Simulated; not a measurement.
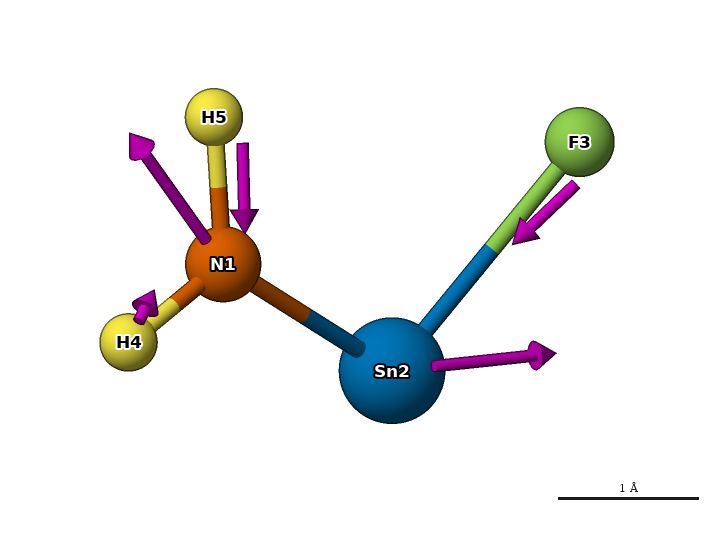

Arrows show the forces on the atoms, 0.3 Å of arrow for 1 eV/Å; forces under a tenth of the largest aren't drawn. Level of theory: r2SCAN-D4/def2-TZVPP.

> Which bond do the forces act along most?

N1–Sn2, now 1.912 Å: the forces push its atoms apart, so a first step downhill lengthens it.

List the force components in the frame of the picture (x right, y up, z towards the viewer), in eV/Å.

```tsv
atom	Fx	Fy	Fz
N1	−1.84	2.58	1.97
Sn2	2.94	0.31	−1.67
F3	−1.54	−1.47	0.11
H4	0.38	0.77	−0.44
H5	0.06	−2.20	0.02
```

Run time: the r2SCAN-D4/def2-TZVPP run behind this (5 atoms in its input) took 5 s (wall time) on 2 threads (processor not recorded). The program was a development build.
